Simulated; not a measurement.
AlBrH2O2···HCl

The calculation's input:

```
crystal:
  periodic: [false, false, false]
  atoms:
    - { symbol: Al, position_ang: [0.0, 0.0, 0.0] }
    - { symbol: Cl, position_ang: [0.0, 0.0, 2.58] }
    - { symbol: O, position_ang: [1.5415, 0.0, -0.89] }
    - { symbol: H, position_ang: [1.8414, -0.9519, -1.0449] }
    - { symbol: O, position_ang: [-1.5415, 0.0, -0.89] }
    - { symbol: H, position_ang: [-2.0512, -0.8467, -0.6815] }
    - { symbol: Br, position_ang: [0.1215, 2.5689, 0.8545] }
    - { symbol: H, position_ang: [0.069, 1.4584, 2.1423] }
basis:
  gaussian: { orbitals: def2-SVP }
hamiltonian:
  xc: lda
relax:
  f_tol: 0.15
  max_steps: 25
  restrain:
    - { distance: [0, 6], at: 2.41, k: 30.0 }
    - { distance: [7, 1], at: 1.37, k: 30.0 }
    - { distance: [0, 1], at: 3.43, k: 30.0 }
    - { distance: [7, 6], at: 2.75, k: 30.0 }
output:
  orbitals: {}
```

Command:

```sh
dft run input.yaml --threads 4 --pin off --max-ram 5120MiB --backend cpu --events-out ev --progress --plain --runs-dir out
```

The fields are those of the run's last geometry, not of the input's.

Not at a stationary point (largest force 1.4 eV/Å).

The calculation used RKS LDA/def2-SVP.

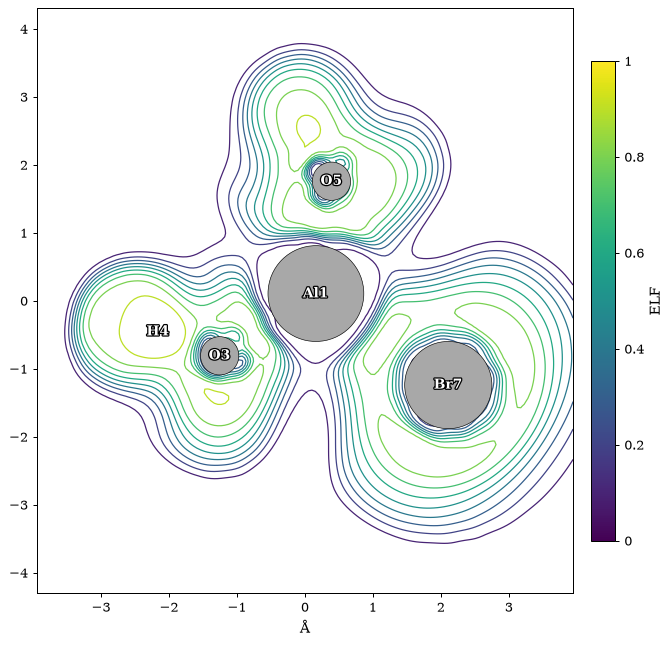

Figure 1. ELF on the plane of atoms Al1, O3 and H4. Grey discs cover the atomic cores.

Question: What does the map show?

Answer:
- The plane passes through Al, O, H and Br nuclei.
- Al–O (1.68 Å): the ELF peaks at about 0.85 in the valence shell of O, 0.6 Å from its nucleus, and is about 0.40 at the midpoint.
- Al–Br (2.37 Å): the ELF peaks at about 0.85 in the valence shell of Br, 1.1 Å from its nucleus, and is about 0.85 at the midpoint.
- O–H (0.97 Å): the ELF climbs to about 1 towards the hydrogen, as it does in any bond to H (a covalent bond by its length).
- The ELF also peaks beside Br7, O3 and O5, away from the bonds: lone-pair regions.

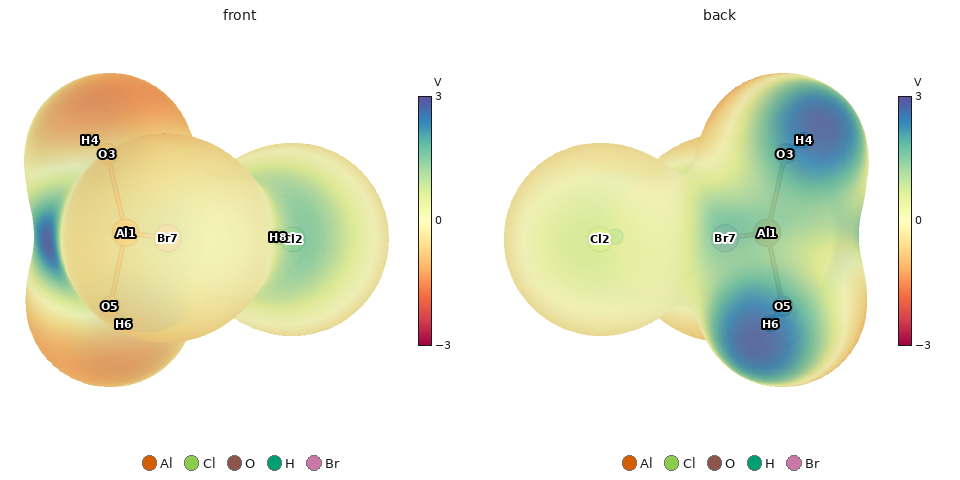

Figure 2. The molecular electrostatic potential painted on the density surface at 0.002 e/bohr³, seen from the front and from behind; red is negative and blue positive.

Question: Which sites attract a positive test charge, and which a negative one?

Answer: A positive charge is drawn to the negative regions and a negative charge to the positive ones. The most negative region (about −1.4 V) lies over O3, the most positive (about +2.7 V) over Al1, H4 and H6. Cl2 shows a σ-hole: about +0.5 V at the tip opposite its bond, against about 0.0 V on its flanks. O3 is a likely acceptor of a hydrogen bond.

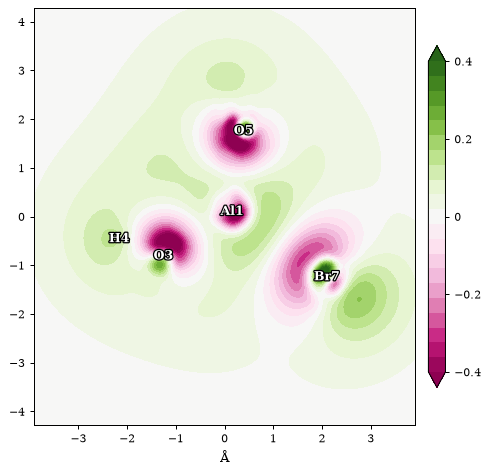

Figure 3. The LUMO on the plane of atoms O3, Al1 and Br7 (values in Å⁻³ᐟ²; the overall sign is arbitrary).

Question: What is the character of this orbital?

Answer: It lies mainly on Al1 (about 45 %), Br7 (about 15 %), O5 (about 10 %) and O3 (about 10 %). Its energy is −1.82 eV.

The LDA/def2-SVP relaxation behind this (8 atoms in its input) took 4.2 s of wall time on 4 threads of Intel Xeon Platinum 8581C (Emerald Rapids), with a peak memory of 0.19 GiB. The host was shared, and the program was a development build.
